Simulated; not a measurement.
# ZrSe2 monolayer (1T) under uniaxial strain along the armchair direction, normal to a, with the width clamped, part 2 of 2

Wanted: the shifts of the zone-centre modes of ZrSe2 monolayer (1T) with strain.

DFT PBE, scalar-relativistic, plane waves, PAW; PAW set soft_1.

So far. Step 4 (Tight relaxation): The largest force component left is 0.070 meV/Å, within the tolerances set.

### 5. Zone-centre response at rest

Phonons follow from the second derivative of the energy, found here by linear response.

The modes at rest are the reference of the series.

input.yaml

```yaml
crystal:
  lattice:
    - [3.7988919932, 0.0, 0.0]
    - [-1.8994459966, 3.2899369724, 0.0]
    - [0.0, 0.0, 29.9272]
  atoms:
    - { symbol: Zr, position: [0.0, 0.0, 0.3341441899] }
    - { symbol: Se, position: [0.3333333333, 0.6666666667, 0.3870153633] }
    - { symbol: Se, position: [0.6666666667, 0.3333333333, 0.2812730165] }
  periodic: [true, true, false]
kpoints:
  mp_grid: { grid: [12, 12, 1] }
hamiltonian:
  xc: pbe
  pseudopotentials: { kind: paw, paw: { folder: soft_1 } }
scf:
  occupations: { method: fixed }
output:
  eigenvalues: true
phonons:
  method: dfpt
```

Started as:

```console
dft run input.yaml --threads 4 --pin off --max-ram 16384MiB --backend cpu --events-out ev --progress --plain --runs-dir out
```

Numbers of over 12 decimals in the logs are rounded to 6 here.

Output:

```text
Warning: crystal.symmetry: narrowed to the stabiliser of the run's FFT grids — unitary ops 12 → 6. A phonons.method: dfpt run fills in the rows of the dynamical matrix that it does not solve by its symmetry operations, which is exact only for operations that map its FFT grids onto themselves: filled in by any other, the frequencies could depend on the order in which like atoms are typed, or, by more than the grids' own error, on where the crystal sits among the grids' points. Excluded: 6 operations. The run can therefore solve more perturbations, solve them on more k-points, or both, and cost more. [rest of the remark cut]
[...]
Crystal: 3 atoms, lattice volume = 374.034 Å³
Basis set: ecut = 420 eV, 7301 PW (Γ), exchange–correlation on 54×54×432 points (8 copies of the dense FFT grid, shifted against one another)
Bands: 27, of which v1, the nominal top of the filled ones, is band 22 counted from 1 (21 counted from 0)
Symmetry: 12 space group operations
k-points: 43 of 144 (irreducible under 2 space group operations, time reversal used)
[...]
SCF iter   1: F=—  HF=-15126.603773 eV  |F-HF|=—  |Δ(HF+E_count)|=         —  Δρ=1.75e-2  dr2=1.80e0  ethr=3.10e-3  ⟨swp⟩=6.9  Hψ=5089  notcnv=0  defer=122
[...]
SCF iter  10: F=-15126.106842 eV  HF=-15126.106842 eV  |F-HF|=8.73e-11  |Δ(HF+E_count)|=  3.24e-10  Δρ=4.88e-8  dr2=9.30e-12  ethr=1.00e-12  ⟨swp⟩=24.1  Hψ=10551  notcnv=0
SCF 1 converged in 10 iterations: F = -15126.106842 eV  dr2 = 9.30e-12
[...]
DFPT response loops at Γ: preconditioner auto → none (the input reference at scf.mixing.eps_inf says where Resta's filter doesn't serve); β = 0.50; Broyden in place of MSR1
SCF converged after 10 iterations
Free energy (F): -15126.106842 eV
[...]
Internal energy: -15126.106842 eV  (E = F + TS)
E sigma→0 (E₀):  -15126.106842 eV
Fermi energy:    -5.623202 eV
[...]
--- Band table (eV; the first three rows and the last of 43) ---
  k-point 0: bands = [... 18 lower, -8.1031, -6.7320, -5.6232, -5.6232, -4.4946, -4.4946, -3.9084, -1.1383, ... 1 higher]
  k-point 1: bands = [... 18 lower, -8.0695, -6.5474, -6.1955, -5.8740, -4.4215, -4.2203, -3.7489, -1.5822, ... 1 higher]
  k-point 2: bands = [... 18 lower, -7.9910, -7.1983, -6.3199, -6.2763, -4.5329, -3.7644, -3.4319, -2.0227, ... 1 higher]
  k-point 42: bands = [... 18 lower, -8.2130, -7.9049, -7.8968, -7.0567, -3.9471, -3.5196, -2.8687, -1.7804, ... 1 higher]
--- Phonons (Γ-DFPT): 6 representative perturbations + reference, on 43 of 144 k-points (Σ response iterations 30) ---
  ASR residual: 1.173e-4 → 0.000e0 eV/Å²; symmetrization residual: 2.932e-5 eV/Å²
  The last average, over the group as it would stand without the narrowing to the FFT grids, took up to 2.279e-6 eV/Å² of the zone centre's force constants
  ASR residual per site (eV/Å²): 1.17e-4 2.26e-5 2.82e-5
  Γ frequencies (cm⁻¹): 0.00 0.00 0.00 97.19 97.19 139.42 139.42 183.27 249.03
  non-analytic LO–TO correction: not included (Born effective charges unavailable; polar crystals: no LO–TO splitting at Γ)
```

Run time: 36 s. Hardware: 4 threads of AMD EPYC 9R45, shared host; peak memory 1.9 GiB; 2.3 min of CPU time.

The column dr2 measures how far the density is from self-consistency, as an energy; F and HF (Harris–Foulkes) agree once it is small.

This step gave:

| Item | Value |
| --- | --- |
| sum-rule residual before enforcement | 1.17e-4 eV/Å² |
| point group | -3m |
| highest optical mode at the zone centre (no LO-TO term) | 249.0 cm⁻¹ |
| lowest optical zone-centre mode | 97.19 cm⁻¹ |

Without the LO-TO term. Patterns of degenerate modes are one choice out of their space. Modes at Γ, with each element's share of the kinetic energy:

```
mode  frequency (cm⁻¹)  symmetry  Zr %  Se %
   1               0.0  acoustic    37    63
   2               0.0  acoustic    37    63
   3               0.0  acoustic    37    63
   4              97.2        Eu    63    37
   5              97.2        Eu    63    37
   6             139.4        Eg     0   100
   7             139.4        Eg     0   100
   8             183.3       A1g     0   100
   9             249.0       A2u    63    37
```

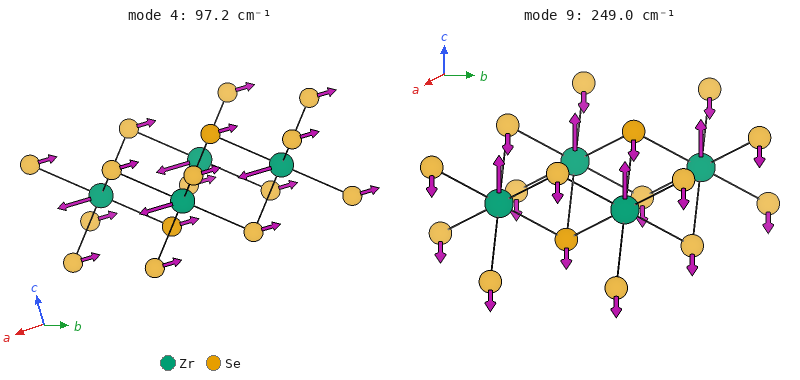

Displacement patterns of modes 4 and 9 at Γ; arrows are exaggerated. Some periodic images of atoms are drawn too.

Before it was imposed, the acoustic sum rule was missed by 1.2e-4 eV/Å². Small misses are needed for a sound result but don't prove that mesh and cutoff are converged. The lowest optical mode is real, 97.2 cm⁻¹.

### 6. Relaxation of a member: uniaxial strain of +5 % along the armchair direction, normal to a, with the width clamped

The cell takes a uniaxial strain of +5 % along the armchair direction, normal to a, with the width clamped. The cell is held, and the atoms relax in it.

input.yaml

```yaml
crystal:
  lattice:
    - [3.7988919932, 0.0, 0.0]
    - [-1.8994459966, 3.4544338209, 0.0]
    - [0.0, 0.0, 29.9272]
  atoms:
    - { symbol: Zr, position: [0.0, 0.0, 0.3341441899] }
    - { symbol: Se, position: [0.3307551082, 0.6615102164, 0.3858585598] }
    - { symbol: Se, position: [0.6692448918, 0.3384897836, 0.28242982] }
  periodic: [true, true, false]
kpoints:
  mp_grid: { grid: [12, 12, 1] }
hamiltonian:
  xc: pbe
  pseudopotentials: { kind: paw, paw: { folder: soft_1 } }
scf:
  occupations: { method: gaussian, width: 0.02 }
output:
  forces: true
  stress: true
  eigenvalues: true
relax:
  adjacent_minimum: "off"
  f_tol: 0.001
  max_steps: 60
```

Output:

```text
[...]
--- Relaxed structure (4 steps of the walk, 3 accepted, 0 SCFs on fresh bases) ---
  F+E_penalty+E_count = -15126.04899204 eV   max|allowed force component| = 3.777e-4 eV/Å
  cell:  # Å, volume = 392.7353 Å³
    - [3.7988919932, 0.0, 0.0]
    - [-1.8994459966, 3.4544338209, 0.0]
    - [0.0, 0.0, 29.9272]
  atoms:
    - { symbol: Zr, position: [0.0, 0.0, 0.334144] }
    - { symbol: Se, position: [0.330286, 0.660571, 0.385566] }
    - { symbol: Se, position: [0.669714, 0.339429, 0.282723] }
[key lines of the parts left out:]
SCF converged after 4 iterations
Free energy (F): -15126.048992 eV
Fermi energy:    -5.388296 eV
P = ½ c Tr σ = -1.6783 N/m
```

The job ended after 11 s (4 threads; peak memory 0.96 GiB; 42 s of CPU time).

Relaxation path:

| step | energy less that of the first step (eV) | largest force component (eV/Å) |
| --- | --- | --- |
| 1 | 0.0000 | 0.0769 |
| 2 | 0.0023 | 0.1625 |
| 3 | -0.0007 | 0.0023 |
| 4 | -0.0007 | 0.0004 |

Relaxation step 2 was tried and not accepted.

The run keeps the 4 symmetry operations that it works with, so distortions that break them were not tested.

The relaxed structure:

```xyz
3
Lattice="3.7989 0.0000 0.0000 -1.8994 3.4544 0.0000 0.0000 0.0000 29.9272" Properties=species:S:1:pos:R:3
Zr    0.0000    0.0000   10.0000
Se    0.0000    2.2819   11.5389
Se    1.8994    1.1725    8.4611
```

Numbers from this step:

```yaml
gap_on_the_k_mesh: 0.6006 eV
area_per_atom: 4.374 Å²
```

The largest force component left is 0.38 meV/Å.

### 7. Zone-centre modes of the member: uniaxial strain of +5 % along the armchair direction, normal to a, with the width clamped

The zone-centre modes follow for uniaxial strain of +5 % along the armchair direction, normal to a, with the width clamped.

input.yaml, the sections that differ from step 6:

```yaml
crystal:
  lattice:
    - [3.7988919932, 0.0, 0.0]
    - [-1.8994459966, 3.4544338209, 0.0]
    - [0.0, 0.0, 29.9272]
  atoms:
    - { symbol: Zr, position: [0.0, 0.0, 0.3341441899] }
    - { symbol: Se, position: [0.3302856843, 0.6605713686, 0.3855658694] }
    - { symbol: Se, position: [0.6697143157, 0.3394286314, 0.2827225104] }
  periodic: [true, true, false]
scf:
  occupations: { method: fixed }
output:
  eigenvalues: true
phonons:
  method: dfpt
# kpoints, hamiltonian: as in step 6
# relax: removed
```

Output:

```text
[...]
Crystal: 3 atoms, lattice volume = 392.735 Å³
Basis set: ecut = 420 eV, 7697 PW (Γ), exchange–correlation on 54×54×432 points (8 copies of the dense FFT grid, shifted against one another)
Bands: 27, of which v1, the nominal top of the filled ones, is band 22 counted from 1 (21 counted from 0)
Symmetry: 4 space group operations
k-points: 43 of 144 (irreducible under 2 space group operations, time reversal used)
[...]
SCF iter   1: F=—  HF=-15126.602520 eV  |F-HF|=—  |Δ(HF+E_count)|=         —  Δρ=1.79e-2  dr2=2.08e0  ethr=3.10e-3  ⟨swp⟩=6.5  Hψ=5004  notcnv=0  defer=121
[...]
SCF iter  11: F=-15126.048992 eV  HF=-15126.048992 eV  |F-HF|=1.82e-10  |Δ(HF+E_count)|=  3.62e-10  Δρ=5.21e-8  dr2=1.50e-11  ethr=1.00e-12  ⟨swp⟩=23.7  Hψ=9962  notcnv=0
SCF 1 converged in 11 iterations: F = -15126.048992 eV  dr2 = 1.50e-11
[...]
SCF converged after 11 iterations
Free energy (F): -15126.048992 eV
[...]
Internal energy: -15126.048992 eV  (E = F + TS)
E sigma→0 (E₀):  -15126.048992 eV
Fermi energy:    -5.688586 eV
[...]
--- Band table (eV; the first three rows and the last of 43) ---
  k-point 0: bands = [... 18 lower, -8.1653, -6.6400, -5.9599, -5.6886, -4.7925, -4.5044, -3.9087, -1.3310, ... 1 higher]
  k-point 1: bands = [... 18 lower, -8.1311, -6.5441, -6.4387, -5.8915, -4.6778, -4.2766, -3.7555, -1.7616, ... 1 higher]
  k-point 2: bands = [... 18 lower, -8.0445, -7.3667, -6.3183, -6.2394, -4.7106, -3.8752, -3.4491, -2.2348, ... 1 higher]
  k-point 42: bands = [... 18 lower, -8.2441, -7.9722, -7.7733, -7.0449, -4.1556, -3.6672, -2.9872, -2.0199, ... 1 higher]
[...]
ASR residual: 1.084e-4 → 0.000e0 eV/Å²; symmetrization residual: 1.847e-5 eV/Å²
[...]
ASR residual per site (eV/Å²): 1.08e-4 3.51e-5 3.29e-5
  Γ frequencies (cm⁻¹): 0.00 0.00 0.00 87.29 92.16 135.95 140.36 176.02 235.28
[...]
```

The job ended after 61 s (4 threads; peak memory 1.9 GiB; 3.8 min of CPU time).

This step gave:

- sum-rule residual before enforcement: 1.08e-4 eV/Å²
- point group: 2/m
- highest optical mode at the zone centre (no LO-TO term): 235.3 cm⁻¹
- lowest optical zone-centre mode: 87.29 cm⁻¹

Without the LO-TO term. Patterns of degenerate modes are one choice out of their space. The modes at Γ (shares of kinetic energy by element, %):

| mode | frequency (cm⁻¹) | symmetry | Zr % | Se % |
| --- | --- | --- | --- | --- |
| 1 | 0.0 | acoustic | 37 | 63 |
| 2 | 0.0 | acoustic | 37 | 63 |
| 3 | 0.0 | acoustic | 37 | 63 |
| 4 | 87.3 | Bu | 63 | 37 |
| 5 | 92.2 | Au | 63 | 37 |
| 6 | 135.9 | Ag | 0 | 100 |
| 7 | 140.4 | Bg | 0 | 100 |
| 8 | 176.0 | Ag | 0 | 100 |
| 9 | 235.3 | Bu | 63 | 37 |

The lowest optical mode is real, 87.3 cm⁻¹, and the highest lies at 235.3 cm⁻¹.

Between step 5 and this run (strain 5 %) the value for the highest optical mode at the zone centre (no LO-TO term) moves from 249 cm⁻¹ to 235 cm⁻¹ (-6 %).

### 8. Relaxation of a member: uniaxial strain of -3 % along the armchair direction, normal to a, with the width clamped

The cell takes a uniaxial strain of -3 % along the armchair direction, normal to a, with the width clamped. The cell is held, and the atoms relax in it.

input.yaml

```yaml
crystal:
  lattice:
    - [3.7988919932, 0.0, 0.0]
    - [-1.8994459966, 3.1912388632, 0.0]
    - [0.0, 0.0, 29.9272]
  atoms:
    - { symbol: Zr, position: [0.0, 0.0, 0.3341441899] }
    - { symbol: Se, position: [0.33503184, 0.6700636801, 0.3875858713] }
    - { symbol: Se, position: [0.66496816, 0.3299363199, 0.2807025085] }
  periodic: [true, true, false]
kpoints:
  mp_grid: { grid: [12, 12, 1] }
hamiltonian:
  xc: pbe
  pseudopotentials: { kind: paw, paw: { folder: soft_1 } }
scf:
  occupations: { method: gaussian, width: 0.02 }
output:
  forces: true
  stress: true
  eigenvalues: true
relax:
  adjacent_minimum: "off"
  f_tol: 0.001
  max_steps: 60
```

Output:

```text
[...]
Crystal: 3 atoms, lattice volume = 362.813 Å³
Basis set: ecut = 420 eV, 7125 PW (Γ), exchange–correlation on 54×50×432 points (8 copies of the dense FFT grid, shifted against one another)
Bands: 27, of which v1, the nominal top of the filled ones, is band 22 counted from 1 (21 counted from 0)
Symmetry: 4 space group operations
[...]
--- Relaxed structure (5 steps of the walk, 4 accepted, 0 SCFs on fresh bases) ---
  F+E_penalty+E_count = -15126.08326785 eV   max|allowed force component| = 7.201e-6 eV/Å
  cell:  # Å, volume = 362.8126 Å³
    - [3.7988919932, 0.0, 0.0]
    - [-1.8994459966, 3.1912388632, 0.0]
    - [0.0, 0.0, 29.9272]
  atoms:
    - { symbol: Zr, position: [0.0, 0.0, 0.334144] }
    - { symbol: Se, position: [0.335986, 0.671973, 0.387870] }
    - { symbol: Se, position: [0.664014, 0.328027, 0.280419] }
[key lines of the parts left out:]
SCF converged after 3 iterations
Free energy (F): -15126.083268 eV
Fermi energy:    -5.286220 eV
P = ½ c Tr σ = 1.2586 N/m
```

It took 13 s on 4 threads; peak memory 0.92 GiB.

Step by step:

| step | energy less that of the first step (eV) | largest force component (eV/Å) |
| --- | --- | --- |
| 1 | 0.0000 | 0.0891 |
| 2 | 0.0030 | 0.1962 |
| 3 | -0.0010 | 0.0045 |
| 4 | -0.0010 | 0.0016 |
| 5 | -0.0010 | 0.0000 |

Relaxation step 2 was tried and not accepted.

Forces are held to the 4 operations that the run works with; a distortion that breaks them can't arise in this run.

The atoms that moved most (Å):

```
atom     dx      dy      dz  length
 Se3  0.000  -0.006  -0.008   0.010
 Se2  0.000   0.006   0.008   0.010
```

The relaxed structure:

```
Zr Se
1.0
     3.79889    0.00000    0.00000
    -1.89945    3.19124    0.00000
     0.00000    0.00000   29.92720
Zr Se
1 2
Direct
  0.00000 0.00000 0.33414
  0.33599 0.67197 0.38787
  0.66401 0.32803 0.28042
```

Numbers from this step:

```yaml
gap_on_the_k_mesh: 0.2078 eV
area_per_atom: 4.041 Å²
```

The largest force component left is 0.0072 meV/Å.

### 9. Modes of this member: uniaxial strain of -3 % along the armchair direction, normal to a, with the width clamped

The zone-centre modes follow for uniaxial strain of -3 % along the armchair direction, normal to a, with the width clamped.

input.yaml, the sections that differ from step 8:

```yaml
crystal:
  lattice:
    - [3.7988919932, 0.0, 0.0]
    - [-1.8994459966, 3.1912388632, 0.0]
    - [0.0, 0.0, 29.9272]
  atoms:
    - { symbol: Zr, position: [0.0, 0.0, 0.3341441899] }
    - { symbol: Se, position: [0.3359862933, 0.6719725866, 0.3878697019] }
    - { symbol: Se, position: [0.6640137067, 0.3280274134, 0.2804186779] }
  periodic: [true, true, false]
output:
  eigenvalues: true
phonons:
  method: dfpt
# kpoints, hamiltonian, scf: as in step 8
# relax: removed
```

Output:

```text
[...]
Crystal: 3 atoms, lattice volume = 362.813 Å³
Basis set: ecut = 420 eV, 7125 PW (Γ), exchange–correlation on 54×54×432 points (8 copies of the dense FFT grid, shifted against one another)
Bands: 27, of which v1, the nominal top of the filled ones, is band 22 counted from 1 (21 counted from 0)
Symmetry: 4 space group operations
[...]
k-point 2: bands = [... 18 lower, -7.9477, -7.0648, -6.3066, -6.2887, -4.4075, -3.7010, -3.4499, -1.8946, ... 1 higher]
  k-point 42: bands = [... 18 lower, -8.1891, -7.9614, -7.8614, -7.0535, -3.8054, -3.4438, -2.7904, -1.6375, ... 1 higher]
[...]
ASR residual: 2.589e-5 → 0.000e0 eV/Å²; symmetrization residual: 1.851e-5 eV/Å²
[...]
ASR residual per site (eV/Å²): 1.45e-5 1.46e-5 2.59e-5
  Γ frequencies (cm⁻¹): 0.00 0.00 0.00 92.02 94.86 138.77 139.87 187.74 257.46
[...]
[key lines of the parts left out:]
SCF converged after 11 iterations
Free energy (F): -15126.083268 eV
Fermi energy:    -5.286215 eV
```

Wall time 56 s (4 threads); peak memory 1.8 GiB.

Numbers from this step:

| Quantity | Value |
| --- | --- |
| sum-rule residual before enforcement | 2.59e-5 eV/Å² |
| highest optical mode at the zone centre (no LO-TO term) | 257.5 cm⁻¹ |
| lowest optical zone-centre mode | 92.02 cm⁻¹ |

Without the LO-TO term. Patterns of degenerate modes are one choice out of their space. The modes at Γ (shares of kinetic energy by element, %):

```csv
mode,frequency (cm⁻¹),symmetry,Zr %,Se %
1,0.0,acoustic,37,63
2,0.0,acoustic,37,63
3,0.0,acoustic,37,63
4,92.0,Bu,63,37
5,94.9,Au,63,37
6,138.8,Bg,0,100
7,139.9,Ag,0,100
8,187.7,Ag,0,100
9,257.5,Bu,63,37
```

The lowest optical mode is real, 92.0 cm⁻¹, and the highest lies at 257.5 cm⁻¹.

### 10. The series together

The members are set side by side, also those not shown above.

Energies are extrapolated to zero smearing, and E0 is that at rest; the cell is clamped and the atoms are relaxed. State of the crystal along the series:

```csv
strain (%),E - E0 (meV/atom),gap on mesh (eV)
-3,7.858,0.2078
-2,3.446,0.3094
-1,0.8504,0.4077
0,0,0.5026
1,0.8182,0.524
2,3.231,0.5444
3,7.163,0.5639
4,12.54,0.5826
5,19.28,0.6006
```

Optical modes are counted from below at rest and tracked from member to member by their patterns, and modes that stay within 0.3 cm⁻¹ of each other stand once; labels, where given, are those at rest, then, where named, those of the strained cell; the cell is clamped and the atoms are relaxed. Optical modes along the series:

```csv
strain (%),optical mode 1 Eu to Bu single part (cm⁻¹),optical mode 2 Eu to Au single part (cm⁻¹),optical mode 3 Eg to Ag single part (cm⁻¹),optical mode 4 Eg to Bg single part (cm⁻¹),optical mode 5 A1g to Ag (cm⁻¹),optical mode 6 A2u to Bu (cm⁻¹)
-3,92.02,94.86,139.9,138.8,187.7,257.5
-2,94.98,96.25,139.9,139,186.2,254.7
-1,96.62,97.08,139.7,139.2,184.8,251.9
0,97.19,97.19,139.4,139.4,183.3,249
1,96.82,96.93,139,139.6,181.8,246.2
2,95.59,96.26,138.4,139.8,180.3,243.4
3,93.58,95.23,137.7,140,178.9,240.6
4,90.81,93.86,136.9,140.2,177.4,237.9
5,87.29,92.16,135.9,140.4,176,235.3
```

Value and slope at zero strain of a cubic (a lower polynomial where under five rows exist) through the rows within 2 % of rest. Slopes at rest:

```csv
mode,frequency (cm⁻¹),shift per percent of strain (cm⁻¹)
optical mode 1 Eu to Bu single part,97.2,0.08
optical mode 2 Eu to Au single part,97.2,-0.1
optical mode 3 Eg to Ag single part,139.4,-0.37
optical mode 4 Eg to Bg single part,139.4,0.18
optical mode 5 A1g to Ag,183.3,-1.49
optical mode 6 A2u to Bu,249,-2.83
```

### 11. What came out

```
members                                                          : 9
highest optical mode at the zone centre (no LO-TO term), at rest : 249.0 cm⁻¹
optical mode 3 Eg to Ag single part, shift per percent           : -0.37 cm⁻¹
optical mode 4 Eg to Bg single part, shift per percent           : 0.18 cm⁻¹
optical mode 5 A1g to Ag, shift per percent                      : -1.49 cm⁻¹
optical mode 6 A2u to Bu, shift per percent                      : -2.83 cm⁻¹
```

What this shows: The strain lowers the symmetry: the level at 139.4 cm⁻¹ splits, into 135.9 and 140.4 cm⁻¹ at +5 %. Within 2 % of rest optical mode 1 Eu to Bu single part, optical mode 2 Eu to Au single part and optical mode 3 Eg to Ag single part bend away from a straight line, so a single slope holds only near rest. The fastest shift in the table of slopes is -2.8 cm⁻¹ for each percent (optical mode 6 A2u to Bu). The width is clamped, so the contraction across the strain that a free sheet shows is left out. These are harmonic frequencies at zero temperature: anharmonic shifts, linewidths and thermal expansion are left out. The starting cell was built on a prototype and not taken from a measurement. Only the zone centre was solved, so an instability at another wavevector cannot show here. In a sheet the LO-TO splitting vanishes at the zone centre, so no such term is missing here.

[Logs are printed without paths, hosts, clocks, repeated set-up lines and the standing remarks that a program may print on its own settings, such as how far it seeks lower states.]

[Hosts, paths, dates, database ids (printed as entryN), source tags and the programs' standing remarks are cut or masked in the printed files.]
